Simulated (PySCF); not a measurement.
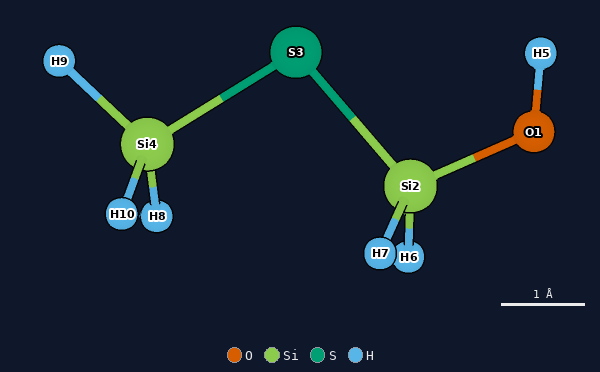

Fig. 1: The input geometry of run 1 (ball-and-stick view, seen at a tilt; atoms are numbered from 1 in the order of the input). Bond lengths as drawn: H–O 0.96 Å, H–Si 1.49 Å, O–Si 1.66 Å and S–Si 2.15 to 2.16 Å.

**Two runs on Si₂H₆SO**

System: Si₂H₆SO.
Method of run 1: GIAO PBE0/6-31G* NMR shielding, non-relativistic, gas phase (PySCF 2.14.0).

The geometry comes from this level: PBE0-D3(BJ)/def2-SVP. Text and figures count atoms from 1; the logs count them from 0 in places.

**The input, run 1**
```
{"job": {"kind": "nmr", "xc": "PBE0", "basis": "6-31G*", "pop": true}, "charge": 0, "multiplicity": 1}
O      2.752831    -0.587068    -0.060898
Si     1.101118    -0.712372    -0.059280
S      0.311739     1.145295     0.698934
Si    -1.791852     0.732017     0.546675
H      3.135999     0.259760     0.183574
H      0.587551    -0.947282    -1.439511
H      0.678553    -1.843061     0.814612
H     -2.178513     0.444245    -0.866611
H     -2.482651     1.958928     1.030355
H     -2.169864    -0.437998     1.394047
```

The first line tells a small driver script what to run in PySCF; the rest is the geometry in Å.

Command:
```bash
OMP_NUM_THREADS=1 python <driver script> task.json out
```

Hardware: 1 CPU thread, shared host.

**Output (run 1)**
```
coarse grid: 9680 points
cycle   1  E = -1055.5173440334  dE =  1.474e-01  |g| = 6.858e-01  |ddm| = 2.742e+00
cycle   2  E = -1055.3785058150  dE =  1.388e-01  |g| = 1.077e+00  |ddm| = 1.470e+00
cycle   3  E = -1055.6124231670  dE = -2.339e-01  |g| = 7.009e-02  |ddm| = 9.830e-01
cycle   4  E = -1055.6134006718  dE = -9.775e-04  |g| = 3.318e-02  |ddm| = 1.277e-01
cycle   5  E = -1055.6137759735  dE = -3.753e-04  |g| = 4.785e-03  |ddm| = 5.536e-02
cycle   6  E = -1055.6137834930  dE = -7.520e-06  |g| = 5.242e-04  |ddm| = 7.354e-03
final grid: 79040 points
cycle   7  E = -1055.5533502631  dE = -6.159e-06  |g| = 4.274e-03  |ddm| = 1.494e-02
cycle   8  E = -1055.5533479186  dE =  2.344e-06  |g| = 5.376e-03  |ddm| = 1.134e-02
cycle   9  E = -1055.5533551683  dE = -7.250e-06  |g| = 5.099e-04  |ddm| = 5.947e-03
cycle  10  E = -1055.5533552285  dE = -6.022e-08  |g| = 8.468e-05  |ddm| = 5.979e-04
cycle  11  E = -1055.5533552307  dE = -2.147e-09  |g| = 2.588e-05  |ddm| = 1.482e-04
cycle  12  E = -1055.5533552309  dE = -2.219e-10  |g| = 3.775e-06  |ddm| = 3.547e-05
converged SCF energy = -1055.5533552309

GIAO shielding tensors (ppm)
atom      isotropic    diamagn.    paramagn.     s11        s22        s33       span
  0 O      309.533     388.362     -78.829    269.633    297.623    361.343     91.711
  1 Si     402.311     879.198    -476.887    369.757    384.930    452.246     82.488
  2 S      824.090    1059.520    -235.430    736.657    842.950    892.663    156.006
  3 Si     444.708     880.822    -436.113    407.358    439.356    487.411     80.053
  4 H       31.183      28.152       3.031     22.816     28.710     42.023     19.206
  5 H       26.257      30.101      -3.843     22.383     25.259     31.129      8.746
  6 H       26.244      29.690      -3.446     22.422     25.127     31.184      8.762
  7 H       27.347      29.533      -2.186     23.626     25.505     32.910      9.284
  8 H       27.221      28.336      -1.115     23.819     24.907     32.938      9.119
  9 H       27.343      29.240      -1.897     23.599     25.464     32.967      9.368
```

Run 2 used a changed input.

**The two runs side by side**

| quantity | run 1 | run 2 |
| --- | --- | --- |
| outcome | converged | converged |
| total energy (hartree) | −1055.553355 | −1055.693782 |
| HOMO (eV) | −7.45 | −7.48 |
| LUMO (eV) | −0.02 | −0.38 |
| dipole moment (D) | 0.82 | 0.71 |
| shielding of O1 (ppm) | 309.5 | 294.7 |
| shielding of Si2 (ppm) | 402.3 | 356.7 |
| shielding of S3 (ppm) | 824.1 | 783.4 |
| shielding of Si4 (ppm) | 444.7 | 408.9 |
| shielding of H5 (ppm) | 31.2 | 30.5 |
| shielding of H8 (ppm) | 27.3 | 26.5 |
| shielding of H10 (ppm) | 27.3 | 26.6 |
| SCF iterations | 12 | 14 |
| basis functions | 80 | 227 |
| wall time (shared host) | 8.9 s | 29 s |

Which change of the input explains these differences?

The change (lines with − go, lines with + come):
```diff
-"basis": "6-31G*"
+"basis": "IGLO-III"
```

The total energy of run 2 is 88.1 kcal/mol lower, which measures the change of settings and not a stability. The LUMO goes from −0.02 to −0.38 eV. The dipole moment goes from 0.82 to 0.71 D. Of all shieldings, the largest change is that of Si2, by −45.6 ppm. The SCF takes 14 iterations against 12. The basis functions go from 80 to 227.

**Output (run 2)**
```
coarse grid: 9680 points
cycle   1  E = -1055.5865407952  dE =  5.940e-02  |g| = 7.495e-01  |ddm| = 2.334e+00
cycle   2  E = -1055.4177047627  dE =  1.688e-01  |g| = 1.199e+00  |ddm| = 8.426e-01
cycle   3  E = -1055.6802182528  dE = -2.625e-01  |g| = 9.810e-02  |ddm| = 5.522e-01
cycle   4  E = -1055.6818242658  dE = -1.606e-03  |g| = 4.184e-02  |ddm| = 9.925e-02
cycle   5  E = -1055.6822089567  dE = -3.847e-04  |g| = 8.446e-03  |ddm| = 4.445e-02
cycle   6  E = -1055.6822241001  dE = -1.514e-05  |g| = 2.334e-03  |ddm| = 8.876e-03
cycle   7  E = -1055.6822255979  dE = -1.498e-06  |g| = 4.356e-04  |ddm| = 1.970e-03
final grid: 79040 points
cycle   8  E = -1055.6937766427  dE = -6.049e-05  |g| = 6.296e-03  |ddm| = 2.180e-02
cycle   9  E = -1055.6937738111  dE =  2.832e-06  |g| = 6.385e-03  |ddm| = 8.585e-03
cycle  10  E = -1055.6937815692  dE = -7.758e-06  |g| = 1.223e-03  |ddm| = 5.254e-03
cycle  11  E = -1055.6937818303  dE = -2.611e-07  |g| = 3.315e-04  |ddm| = 6.074e-04
cycle  12  E = -1055.6937818502  dE = -1.992e-08  |g| = 1.050e-04  |ddm| = 3.203e-04
cycle  13  E = -1055.6937818528  dE = -2.661e-09  |g| = 1.578e-05  |ddm| = 8.281e-05
cycle  14  E = -1055.6937818529  dE = -6.412e-11  |g| = 1.505e-06  |ddm| = 1.480e-05
converged SCF energy = -1055.6937818529

GIAO shielding tensors (ppm)
atom      isotropic    diamagn.    paramagn.     s11        s22        s33       span
  0 O      294.716     379.719     -85.003    259.919    288.792    335.437     75.518
  1 Si     356.713     884.858    -528.145    328.363    334.329    407.448     79.085
  2 S      783.417    1063.012    -279.595    688.218    796.756    865.275    177.057
  3 Si     408.934     884.268    -475.334    368.892    400.915    456.994     88.102
  4 H       30.524      31.935      -1.412     22.069     27.982     41.521     19.452
  5 H       25.639      29.708      -4.069     22.142     24.482     30.293      8.151
  6 H       25.671      29.277      -3.606     22.216     24.419     30.376      8.160
  7 H       26.547      29.199      -2.652     22.980     24.460     32.203      9.223
  8 H       26.595      28.263      -1.669     23.229     24.460     32.095      8.866
  9 H       26.563      28.934      -2.370     22.958     24.456     32.276      9.318
```

Hardware for the timed runs behind this: one thread of Arm Neoverse N1. The machines were shared with other jobs.
